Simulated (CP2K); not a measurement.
# C2H2OS (SMILES OC#CS) at AM1

Aim: the vertical singlet–triplet gap of C2H2OS at AM1, from 2 runs. 

The calculation is run with CP2K 2026.2.

4 further runs of the same task are left out: 3 that didn't finish, 1 set aside as unsound or not needed.

## 1. The structure to begin with

The species is C2H2OS (6 atoms), meant as a singlet with charge 0. As SMILES, `OC#CS`. The shape is that of a GFN2-xTB optimisation.

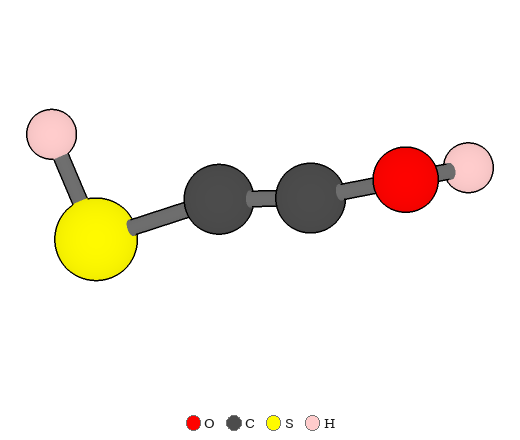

Viewed from a chosen angle; oxygen red, carbon dark grey, sulfur yellow, hydrogen pink.

## 2. A single-point energy at AM1

File run.inp:

```
&FORCE_EVAL
  METHOD Quickstep
  &DFT
    &QS
      METHOD AM1
      EPS_DEFAULT 1.0E-10
      &SE
        &COULOMB
          CUTOFF [angstrom] 50
          RC_RANGE [angstrom] 0
        &END COULOMB
        &EXCHANGE
          CUTOFF [angstrom] 50
          RC_RANGE [angstrom] 0
        &END EXCHANGE
      &END SE
    &END QS
    &POISSON
      PERIODIC NONE
      POISSON_SOLVER ANALYTIC
    &END POISSON
    &SCF
      SCF_GUESS ATOMIC
      EPS_SCF 1.0E-06
      MAX_SCF 50
      &OT
        MINIMIZER DIIS
        PRECONDITIONER FULL_ALL
      &END OT
      &OUTER_SCF
        EPS_SCF 1.0E-06
        MAX_SCF 8
      &END OUTER_SCF
    &END SCF
    &PRINT
      &MOMENTS
        PERIODIC F
        REFERENCE COM
        MAX_MOMENT 1
      &END MOMENTS
      &MO_CUBES
        NLUMO 1
        NHOMO -1
        WRITE_CUBE F
      &END MO_CUBES
      &HIRSHFELD OFF
      &END HIRSHFELD
    &END PRINT
  &END DFT
  &SUBSYS
    &CELL
      ABC 21 16.9 17.2
      PERIODIC NONE
    &END CELL
    &COORD
      O      1.993020    -0.251850     0.267880
      C      0.740360    -0.136580    -0.066940
      C     -0.457340    -0.082600    -0.192570
      S     -2.031960     0.001230    -0.810750
      H      2.398030     0.610020     0.430000
      H     -2.642110    -0.140210     0.372380
    &END COORD
    &TOPOLOGY
      &CENTER_COORDINATES
      &END CENTER_COORDINATES
    &END TOPOLOGY
  &END SUBSYS
&END FORCE_EVAL
&GLOBAL
  PROJECT_NAME run
  RUN_TYPE ENERGY
  PRINT_LEVEL MEDIUM
&END GLOBAL
```

Started as:

```bash
OMP_NUM_THREADS=1 cp2k.psmp -i run.inp -o run.out
```

The program printed, cut to the lines that bear on the results:

```text
CP2K| version string:                                       CP2K version 2026.2
[...]
 GLOBAL| Method name                                                        CP2K
[...]
 GLOBAL| Run type                                                         ENERGY
[...]
                             - Atoms:                                          6
[...]
                             - Spherical basis functions:                     18
[...]
 Number of electrons:                                                         22
[...]
     1 OT DIIS     0.15E+00    0.0     0.45566012       -25.4732732086 -2.55E+01
[...]
     5 OT DIIS     0.15E+00    0.0     0.00000065       -29.2639465103 -3.49E-10
  *** SCF run converged in     5 steps ***
  Core-core repulsion energy [eV]:                           1136.94219717495071
  Core Hamiltonian energy [eV]:                             -1276.44952541631551
  Two-electron integral energy [eV]:                        -1313.61030681462171
  Electronic energy [eV]:                                   -1933.25467882362614
  Total energy [eV]:                                         -796.31248164867554
  Atomic reference energy [eV]:                               797.05794890595007
  Heat of formation [kcal/mol]:                                17.19088470552396
[...]
 SE_DIPOLE| Moment [Debye]         -0.28490639      -1.37148164      -0.93031251
 SE_DIPOLE| Derivative [a.u.]       0.00000000       0.00000000       0.00000000
 *** WARNING in qs_scf_post_se.F:140 :: Printing of MO cube files not ***
 *** implemented for Semi-Empirical method.                           ***
 ENERGY| Total FORCE_EVAL ( QS ) energy [hartree]            -29.263946510269541
[...]
```

Wall time 1 s (1 thread of Arm Neoverse N1, shared host); peak memory 0.14 GiB.

## 3. The triplet, same level

File calc.inp:

```
&force_eval
  method QUICKSTEP
  &dft
    multiplicity 3
    uks T
    # Quickstep
    &qs
      method AM1
      eps_default 1.0E-10
      &se
        &coulomb
          cutoff [angstrom] 50
          rc_range [angstrom] 0
        &end coulomb
        &exchange
          cutoff [angstrom] 50
          rc_range [angstrom] 0
        &end exchange
      &end se
    &end qs
    &poisson
      periodic NONE
      poisson_solver ANALYTIC
    &end poisson
    # SCF settings
    &scf
      scf_guess ATOMIC
      eps_scf 1.0E-06
      max_scf 30
      &ot
        minimizer CG
        preconditioner FULL_ALL
      &end ot
      &outer_scf
        eps_scf 1.0E-06
        max_scf 5
      &end outer_scf
    &end scf
    &print
      &moments
        periodic F
        reference COM
        max_moment 1
      &end moments
      &mo_cubes
        nlumo 1
        nhomo -1
        write_cube F
      &end mo_cubes
      &hirshfeld OFF
      &end hirshfeld
    &end print
  &end dft
  &subsys
    # vacuum box
    &cell
      abc 21 16.9 17.2
      periodic NONE
    &end cell
    &coord
      O      1.993020    -0.251850     0.267880
      C      0.740360    -0.136580    -0.066940
      C     -0.457340    -0.082600    -0.192570
      S     -2.031960     0.001230    -0.810750
      H      2.398030     0.610020     0.430000
      H     -2.642110    -0.140210     0.372380
    &end coord
    &topology
      &center_coordinates
      &end center_coordinates
    &end topology
  &end subsys
&end force_eval

&global
  project_name calc
  run_type ENERGY
  print_level MEDIUM
&end global
```

Started as:

```bash
OMP_NUM_THREADS=1 cp2k.psmp -i calc.inp -o calc.out
```

The program printed, cut to the lines that bear on the results:

```text
CP2K| version string:                                       CP2K version 2026.2
[...]
 GLOBAL| Method name                                                        CP2K
[...]
 GLOBAL| Run type                                                         ENERGY
[...]
                             - Atoms:                                          6
[...]
                             - Spherical basis functions:                     18
[...]
 Number of electrons:                                                         12
[...]
     1 OT CG       0.15E+00    0.0     0.21926244       -25.5358557562 -2.55E+01
[...]
    13 OT CG       0.10E+01    0.0     0.00000066       -29.1927776083 -3.55E-10
  *** SCF run converged in    13 steps ***
  Core-core repulsion energy [eV]:                           1136.94219717495071
  Core Hamiltonian energy [eV]:                             -1272.43093244643978
  Two-electron integral energy [eV]:                        -1317.77428413641360
  Electronic energy [eV]:                                   -1931.31807451464647
  Total energy [eV]:                                         -794.37587733969588
  Atomic reference energy [eV]:                               797.05794890595007
  Heat of formation [kcal/mol]:                                61.85004454254822
[...]
 SE_DIPOLE| Moment [Debye]          0.87194353      -1.49091280      -0.12778216
 SE_DIPOLE| Derivative [a.u.]       0.00000000       0.00000000       0.00000000
 *** WARNING in qs_scf_post_se.F:140 :: Printing of MO cube files not ***
 *** implemented for Semi-Empirical method.                           ***
 ENERGY| Total FORCE_EVAL ( QS ) energy [hartree]            -29.192777608342745
[...]
```

It took 1.6 s on 1 thread of Arm Neoverse N1, shared host; peak memory 0.14 GiB.

## 4. What came out

At AM1:

| quantity | value |
| --- | --- |
| singlet: total energy | -29.26395 Eh |
| singlet: dipole moment | 1.68 D |
| singlet: heat of formation | 17.2 kcal/mol |
| triplet: total energy | -29.19278 Eh |
| triplet: dipole moment | 1.73 D |
| triplet: heat of formation | 61.9 kcal/mol |
| vertical energy of the triplet above the singlet | 1.937 eV |

**Reading.** At this shape the triplet lies 1.94 eV (45 kcal/mol) above the singlet.
